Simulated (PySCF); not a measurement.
**Run report: C$_{7}$H$_{8}$OS, NMR shielding calculation**

- system: C$_{7}$H$_{8}$OS
- method: GIAO PBE0/6-311G** NMR shielding, non-relativistic, IEF-PCM dichloromethane (PySCF 2.14.0)

The geometry comes from this level: GFN2-xTB. It belongs to a series of runs on one base structure; here: solvent dichloromethane; PBE0/6-311G**; aux def2-qzvpp-jkfit. Figures and captions count atoms from 1; the log counts them from 0 in places.

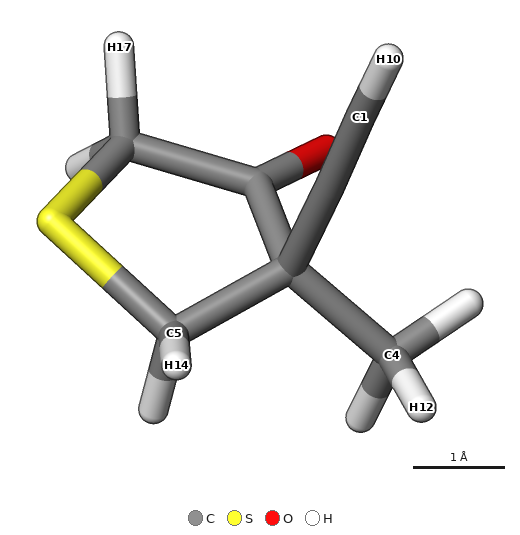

Figure 1. The structure (stick view, seen at a tilt; atoms are numbered from 1 in the order of the input).

### Key numbers

```tsv
quantity	value
outcome	converged
total energy	−744.457499 hartree
HOMO	−6.65 eV
LUMO	−1.08 eV
dipole moment	1.84 D
isotropic shielding, C	−24.7 to 167.7 ppm
isotropic shielding, S	582.5 ppm
isotropic shielding, O	−258.2 ppm
isotropic shielding, H	28.1 to 31.2 ppm
hardware	1 CPU thread, shared host
wall time	1.7 min
peak memory	1.2 GiB
```

Settings chosen away from the usual ones: solvent dichloromethane; PBE0/6-311G**; aux def2-qzvpp-jkfit.

### The input
```
{"job": {"kind": "nmr", "xc": "PBE0", "basis": "6-311G**", "solvent": "dichloromethane", "pop": false, "scf": {"aux": "def2-qzvpp-jkfit"}}, "charge": 0, "multiplicity": 1}
C      0.772712     0.531091     2.494461
C      0.573493     0.151901     1.377218
C      0.299290    -0.283126     0.013855
C      1.513128    -0.999786    -0.576138
C     -0.970079    -1.126788    -0.023910
S     -2.364301     0.035801     0.166397
C     -1.473249     1.362781    -0.692128
C     -0.002847     1.017468    -0.737344
O      0.819522     1.695391    -1.285438
H      0.964176     0.842764     3.477540
H      1.293329    -1.341815    -1.585296
H      1.784752    -1.854011     0.038946
H      2.353021    -0.310376    -0.619291
H     -1.020482    -1.844619     0.791777
H     -1.070359    -1.644910    -0.979568
H     -1.853856     1.477032    -1.709524
H     -1.625247     2.303231    -0.161467
```

The first line tells a small driver script what to run in PySCF; the rest is the geometry in Å.

Command:
```bash
OMP_NUM_THREADS=1 python <driver script> task.json out
```

### The program's output
```
final grid: 144392 points
cycle   1  E = -744.3202738922  dE =  1.454e+00  |g| = 8.349e-01  |ddm| = 3.710e+00
cycle   2  E = -743.9596520051  dE =  3.606e-01  |g| = 1.617e+00  |ddm| = 2.096e+00
cycle   3  E = -744.4497062293  dE = -4.901e-01  |g| = 1.762e-01  |ddm| = 1.548e+00
cycle   4  E = -744.4560058586  dE = -6.300e-03  |g| = 7.780e-02  |ddm| = 2.079e-01
cycle   5  E = -744.4571017011  dE = -1.096e-03  |g| = 4.119e-02  |ddm| = 7.976e-02
cycle   6  E = -744.4574901728  dE = -3.885e-04  |g| = 5.918e-03  |ddm| = 2.676e-02
cycle   7  E = -744.4574976354  dE = -7.463e-06  |g| = 2.168e-03  |ddm| = 6.185e-03
cycle   8  E = -744.4574986072  dE = -9.718e-07  |g| = 4.361e-04  |ddm| = 2.044e-03
cycle   9  E = -744.4574986444  dE = -3.720e-08  |g| = 1.425e-04  |ddm| = 6.808e-04
cycle  10  E = -744.4574986491  dE = -4.674e-09  |g| = 3.782e-05  |ddm| = 1.594e-04
cycle  11  E = -744.4574986494  dE = -3.129e-10  |g| = 1.195e-05  |ddm| = 7.631e-05
converged SCF energy = -744.4574986494

GIAO shielding tensors (ppm)
atom      isotropic    diamagn.    paramagn.     s11        s22        s33       span
  0 C      110.856     257.138    -146.282     40.724     46.961    244.884    204.160
  1 C      101.317     270.251    -168.934     -3.126     10.425    296.652    299.778
  2 C      142.619     242.053     -99.434    130.125    144.860    152.872     22.747
  3 C      167.684     242.987     -75.303    150.942    160.576    191.533     40.591
  4 C      144.993     247.400    -102.407    116.138    148.584    170.256     54.117
  5 S      582.540    1053.405    -470.865    430.377    497.111    820.131    389.754
  6 C      150.096     250.277    -100.181    126.381    149.404    174.503     48.123
  7 C      -24.677     249.478    -274.154    -98.212    -37.287     61.468    159.680
  8 O     -258.244     396.956    -655.200   -782.431   -365.679    373.378   1155.810
  9 H       30.116      31.626      -1.509     24.794     25.135     40.419     15.625
 10 H       31.171      29.738       1.433     26.552     28.862     38.099     11.547
 11 H       30.549      29.089       1.460     26.576     28.622     36.449      9.873
 12 H       30.127      29.529       0.598     26.506     28.068     35.807      9.301
 13 H       28.701      29.401      -0.700     24.551     27.126     34.428      9.877
 14 H       28.717      30.391      -1.674     21.811     29.291     35.049     13.238
 15 H       28.291      28.292      -0.001     22.272     27.187     35.415     13.143
 16 H       28.129      28.472      -0.343     23.686     26.030     34.672     10.986
```

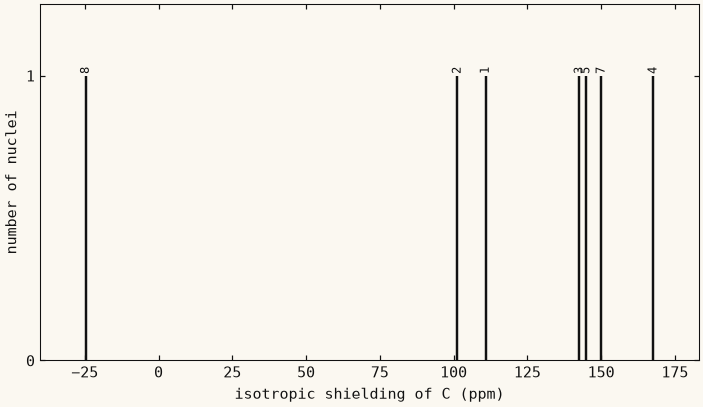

Figure 2. Isotropic shieldings of the carbon nuclei in this fixed geometry, labelled by atom number; shielding grows to the right, so chemical shift grows to the left. The least shielded is C8 (−24.7 ppm), the most shielded C4 (167.7 ppm).
